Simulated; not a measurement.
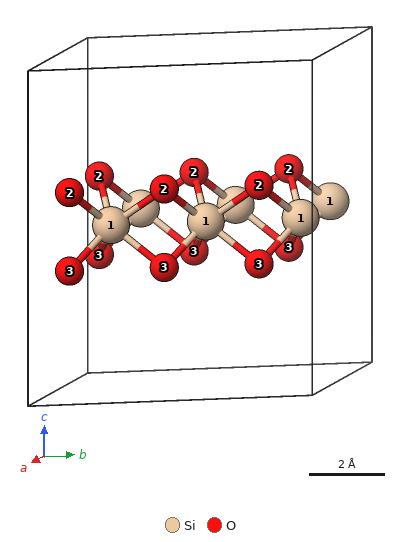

Figure 1. The structure (ball-and-stick view of the 2 × 3 repeat of the cell, with the vacuum cut short, seen slightly off an axis; atoms are numbered from 1 in the order of the input). Near neighbours in the crystal (not all of them lie inside the picture): Si has 6 O at 1.84 Å; O has 3 Si at 1.84 Å.

Run report: SiO$_{2}$, Wannier-function calculation

- system: SiO$_{2}$ (slab, 3 atoms in the cell)
- method: maximally localised Wannier functions of r2SCAN bands, plane waves, PAW, no spin polarisation

The geometry comes from this level: r2SCAN. It belongs to a series of runs on one base structure; here: cation s and anion p, disentangled. Figures and captions count atoms from 1; the log counts them from 0 in places.

## What the program printed
```
scf.n_extra_bands = 7 over 8 filled bands (N_el = 16.0): the run solves 15 bands
Engine: dft, x86_64-unknown-linux-gnu
Pseudopotentials: kind: paw
Pseudopotential: Si, paw, valence charge 4, recommended cutoff 500 eV (meta_gga), Si.paw
Pseudopotential: O, paw, valence charge 6, recommended cutoff 500 eV (meta_gga), O.paw
Functional definition: r2SCAN
  parameter k0 = 0.174
  parameter k1 = 0.065
  parameter a1 = 4.9479
  exchange = r2scan_x(k0 = k0, k1 = k1, a1 = a1)
  correlation = r2scan_c
Crystal: 3 atoms, lattice volume = 164.547 Å³
Basis set: ecut = 500 eV, 4207 PW (Γ), exchange–correlation on 80×80×864 points (64 copies of the dense FFT grid, shifted against one another)
Bands: 15, of which v1, the nominal top of the filled ones, is band 8 counted from 1 (7 counted from 0)
Symmetry: 12 space group operations
Space group: P-6m2 (ITA 187), of the structure as read, at distance tolerance 5.5e-5 Å
k-points: 12 of 81 (time reversal used)
Non-local potential: Si, projectors of the file, l = 0: 2, l = 1: 2, l = 2: 2
Non-local potential: O, projectors of the file, l = 0: 2, l = 1: 2, l = 2: 1
PAW form: soft (Blöchl's): semilocal exchange-correlation on the pseudo side does not see the compensation charge
PAW frozen core: Si, regenerated for the run's functional (the file was generated under x = pbe(κ = 0.804, μ = 0.2195149727645171), c = pbe(β = 0.06672455060314922))
PAW frozen core: O, regenerated for the run's functional (the file was generated under x = pbe(κ = 0.804, μ = 0.2195149727645171), c = pbe(β = 0.06672455060314922))
PAW one-centre angular grid: Si, 302 points (default); XC on 160 Gauss nodes
PAW one-centre angular grid: O, 302 points (default); XC on 160 Gauss nodes
Initial density: superposition of atomic densities (neutral atoms: chi_scale 0, normalization atom), corrected by the library's trained network
Initial wavefunctions: pseudopotential atomic-orbital guess
Functional: x = r2scan, c = r2scan; τ floored in thin density (d = 2e-4 eV/Å³)
SCF iter   1: F=—  HF=-1776.430851 eV  |F-HF|=—  |Δ(HF+E_count)|=         —  Δρ=6.03e-3  dr2=5.36e-2  dr2_τ=2.19e-1  ethr=1.77e-3  ⟨swp⟩=7.4  Hψ=1312  notcnv=0  defer=56
preconditioner: auto → none  [insulator: Δε(μ)=4.286 eV  Ē_g=19.260 eV  n_scr=16 (ndim 8)  ℏωp=11.6 eV  f_vac=0.809  ε∞_Penn≈1.4]
SCF iter   2: F=—  HF=-1776.545764 eV  |F-HF|=—  |Δ(HF+E_count)|=   1.15e-1  Δρ=3.56e-3  dr2=7.43e-3  dr2_τ=9.42e-4  ethr=3.35e-4  ⟨swp⟩=4.3  Hψ=543  notcnv=0  defer=59
SCF iter   3: F=—  HF=-1776.547113 eV  |F-HF|=—  |Δ(HF+E_count)|=   1.35e-3  Δρ=1.46e-3  dr2=1.64e-3  dr2_τ=1.75e-4  ethr=4.64e-5  ⟨swp⟩=3.8  Hψ=350  notcnv=0  defer=60
SCF iter   4: F=—  HF=-1776.548107 eV  |F-HF|=—  |Δ(HF+E_count)|=   9.94e-4  Δρ=3.65e-4  dr2=1.51e-4  dr2_τ=2.20e-5  ethr=1.02e-5  ⟨swp⟩=4.7  Hψ=373  notcnv=0  defer=60
SCF iter   5: F=—  HF=-1776.548084 eV  |F-HF|=—  |Δ(HF+E_count)|=   2.29e-5  Δρ=8.24e-5  dr2=4.94e-6  dr2_τ=3.89e-7  ethr=9.44e-7  ⟨swp⟩=3.8  Hψ=393  notcnv=0  defer=60
SCF iter   6: F=—  HF=-1776.548145 eV  |F-HF|=—  |Δ(HF+E_count)|=   6.06e-5  Δρ=2.15e-5  dr2=8.21e-7  dr2_τ=3.44e-8  ethr=3.09e-8  ⟨swp⟩=3.5  Hψ=373  notcnv=0  defer=60
SCF iter   7: F=-1776.548145 eV  HF=-1776.548145 eV  |F-HF|=1.01e-8  |Δ(HF+E_count)|=   1.55e-7  Δρ=5.61e-6  dr2=3.74e-8  dr2_τ=1.43e-9  ethr=6.25e-10  ⟨swp⟩=19.3  Hψ=2121  notcnv=0
SCF 1 converged in 7 iterations: F = -1776.548145 eV  dr2 = 3.74e-8
  greatest PAW one-centre occupation: 0.879 electrons in one spin orbital (limit 2), on the O atom at site 2 (counted from 0), in its partial waves of l = 0
NSCF: frozen V_eff on 31 k-points
NSCF: frozen V_eff on 15 k-points
the Wannier pass solved 15 of the 81 points of its mesh, and has the states at the others by symmetry: states obtained by the crystal's operations at points that were solved too leave a residual of 5.54e-13 eV (read by the count's bands and the next), within 8.33e-6 eV
NSCF: frozen V_eff on 15 k-points
the Wannier pass solved 15 of the 81 points of its mesh, and has the states at the others by symmetry: states obtained by the crystal's operations at points that were solved too leave a residual of 5.75e-13 eV (read by the count's bands and the next), within 8.33e-6 eV
NSCF: frozen V_eff on 15 k-points
the Wannier pass solved 15 of the 81 points of its mesh, and has the states at the others by symmetry: states obtained by the crystal's operations at points that were solved too leave a residual of 5.91e-13 eV (read by the count's bands and the next), within 8.33e-6 eV
SCF converged after 7 iterations
Free energy (F): -1776.548145 eV
Harris-Foulkes:  -1776.548145 eV  (|F-HF|=1.01e-8)
Internal energy: -1776.548145 eV  (E = F + TS)
E sigma→0 (E₀):  -1776.548145 eV
Fermi energy:    -9.121833 eV
--- Per-component energies (eV) ---
  E_band       = -273.759882
  E_kinetic    = 404.960766
  E_local      = -23796.980296  (includes V_loc(G=0)·N_el)
  E_nonlocal   = 115.844661
  E_hartree    = 11664.456184
  E_xc         = -201.102467
  E_vxc        = -266.627698  (∫ρ·V_xc dr)
  E_paw        = -839.463213  (= ΣΔE_a)
  E_vpaw       = -76.590486  (= ΣTr[D̂ρ^β])
  E_aug_tail   = 0.002013  (compensation charges beyond the density's cutoff)
  E_vtau       = 16.719663  (kinetic-family band-sum trace: ∫τ·v_τ [+ j·A + Jᵃ·Aᵃ] dr)
  E_ewald      = 10875.874521
  E_core_change = -0.140315  (= ΣΔE_core)
  E_smearing   = -0.000000  (= −TS)
  E_closure    = 0.000000  (closes the sum)
  Σ components = -1776.548145   (vs F -1776.548145, Δ=0.00e0)
--- Band table (eV; the first three rows and the last of 12) ---
  k-point 0: bands = ["-32.1103", "-28.7383", "-15.8958", "-11.3383", "-11.3383", "-10.3253", "-9.8050", "-9.8050", "-4.8540", "-0.0287 (-0.0557°)", "0.0665 (-0.0046°)", "0.6128", "0.7899", "1.3575", "2.1393"]
  k-point 1: bands = ["-31.8939", "-28.5734", "-15.7541", "-12.5022", "-11.5496", "-10.5841", "-10.2085", "-9.9618", "-4.0610", "0.3643 (0.3287°)", "0.4103 (0.3536°)", "1.0400", "1.1293", "1.9238", "2.3835"]
  k-point 2: bands = ["-31.2930", "-28.1232", "-15.7427", "-14.3672", "-12.3012", "-12.0411", "-10.3384", "-9.9075", "-3.2263", "0.5065 (0.5065°)", "1.4557 (1.4221°)", "1.4731 (1.4343°)", "2.1562", "2.1781", "3.1803"]
  k-point 11: bands = ["-29.4040", "-26.7900", "-17.2550", "-17.0506", "-14.2496", "-13.4653", "-13.4637", "-9.1218", "-2.7165", "-0.0204", "5.8352", "6.1945", "7.0353", "8.0152", "8.8171"]
  ° read free of the cell's end (the report's vacuum.weakly_bound_levels)
Wannier search: line search 1 of at most 3000: gauge-dependent spread (as the search counts it) 6.3576977 Å², largest recent change 6.3e0 Å² and fall left 2.3e-1 Å² against conv_tol 1.0e-8 Å², 0 stops escaped
```

## File wannier.spreads.toml
```
omega_i_ang2 = 6.013835958891896
omega_d_ang2 = 0.017113091344235137
omega_od_ang2 = 0.09034567285991783
omega_total_ang2 = 6.121294723096049
least_projectability = 5.261416451305148e-9
b_vectors_match_mmn = true
n_iter = 73
converged = true
rejected_fitted_steps = 0
dis_converged = true
dis_n_iter = 456
dis_n_moved = 0
dis_level_miss = 0.0022217856014027614

[[wannier]]
r = [1.3023831069686551, 0.751941769985928, 10.12931917058173]
spread = 0.7269726833676202

[[wannier]]
r = [1.3023830981725188, 0.7519418139215623, 7.870680832771922]
spread = 0.7269726863495265

[[wannier]]
r = [1.2703108352606585, 0.7970983771051017, 9.967706334773133]
spread = 0.8067522899482782

[[wannier]]
r = [1.2703111860754521, 0.7970985570617786, 8.032293667903577]
spread = 0.8067522941621519

[[wannier]]
r = [1.3253265543048482, 0.7014826909799226, 8.032295822642055]
spread = 0.8067571429818798

[[wannier]]
r = [1.3253268926945916, 0.7014829216118696, 9.96770416886624]
spread = 0.8067571501929933

[[wannier]]
r = [-1.2994788516542457, 2.2508203049003876, 8.999999999560735]
spread = 1.440330476093905

[[curvature_check]]
after_line_search = 18
omega_tilde_before_ang2 = 5.749944902880976
krylov_steps = 120
lowest_ritz_value_ang2 = -0.00011111590480931513
residual_ang2 = 3.805740440141677e-18
settled = true
first_negative_step = 8
curvature_along_ang2 = -9.882459435280268e-5
angle_rad = 0.08831074628925711
omega_tilde_after_ang2 = 5.749943971111152
outcome = "escaped"

[[curvature_check]]
after_line_search = 60
omega_tilde_before_ang2 = 5.749925247041194
krylov_steps = 50
lowest_ritz_value_ang2 = 0.0001554084047956809
residual_ang2 = 1.569570008258542e-12
settled = true
outcome = "no-negative-curvature"

[[curvature_check]]
after_line_search = 73
omega_tilde_before_ang2 = 0.10745876420415297
krylov_steps = 20
lowest_ritz_value_ang2 = 0.00011965213964661746
residual_ang2 = 6.761462726795072e-13
settled = true
outcome = "no-negative-curvature"
```

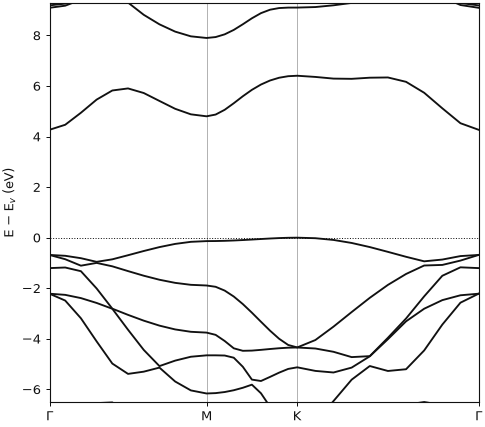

Figure 2. Band structure along Γ–M–K–Γ, with energies from the valence-band top. There is a gap of 4.27 eV on this path, indirect, from K to Γ.

The run was set up as follows.

## The input
```yaml
crystal:
  lattice:
    - [2.598970358, 0.0, 0.0]
    - [-1.299485179, 2.2507743537, 0.0]
    - [0.0, 0.0, 28.1290830376]
  atoms:
    - { symbol: Si, position: [0.3333333333, 0.6666666667, 0.3199535508] }
    - { symbol: O, position: [0.6666666667, 0.3333333333, 0.3579923269] }
    - { symbol: O, position: [0.6666666667, 0.3333333333, 0.2819147748] }
  periodic: [true, true, false]
kpoints:
  mp_grid: { grid: [9, 9, 1] }
  band_path:
    path:
      - [0, 0, 0]
      - [0.5, 0, 0]
      - [0.3333333333333, 0.3333333333333, 0]
      - [0, 0, 0]
    npoints: 10
hamiltonian:
  xc: r2scan
scf:
  occupations: { method: fixed }
  n_extra_bands: 7
output:
  forces: false
  stress: false
  eigenvalues: true
  wannier:
    kmesh: [9, 9, 1]
    projections: [{ species: Si, l: s, shell: 3 }, { species: O, l: p, shell: 2 }]
    minimise: true
    write_hr: true
    conv_tol: 1.0e-08
    max_iter: 3000
    disentanglement: { window: [-19.12, 7.15], frozen_window: [-16.12, -4.05] }
```

## File wannier.win
```
! dft wannier90 interface
! projections by site (counted from 0) and shell: 0 3S, 1 2P, 2 2P
! states of the run's bands (counted from 1): 1-23
num_bands = 23
num_wann  = 7
num_iter  = 2000
conv_tol = 1e-8
conv_window = 5
dis_win_min = -19.12
dis_win_max = 7.15
dis_froz_min = -16.12
dis_froz_max = -4.05
dis_num_iter = 10000
guiding_centres = true
write_hr = true

begin unit_cell_cart
Ang
        2.598970357993801                      0.0                      0.0
      -1.2994851789969004       2.2507743537053684                      0.0
                      0.0                      0.0            28.1290830376
end unit_cell_cart

begin atoms_frac
Si        0.3333333333333333       0.6666666666666666       0.3199535508333333
O         0.6666666666666666       0.3333333333333333       0.3579923268833333
O         0.6666666666666666       0.3333333333333333       0.2819147747833333
end atoms_frac

mp_grid = 9 9 1
```

Launched with:
```bash
dft run input.yaml --threads 4 --pin off --max-ram 5529MiB --backend cpu --events-out ev --progress --plain --runs-dir out
```

## Key numbers

| quantity | value |
| --- | --- |
| outcome | converged |
| electrons treated | 16 |
| free energy | −1776.5481 eV |
| total spread of the Wannier functions | 6.121 Å² |
| Fermi energy | −9.122 eV |
| gap on the k-point mesh | 4.27 eV |
| hardware | 4 threads of Intel Xeon (Sapphire Rapids), 64 GiB of memory available, shared host |
| wall time | 12 s (CPU time 39 s) |
| peak memory | 0.75 GiB |
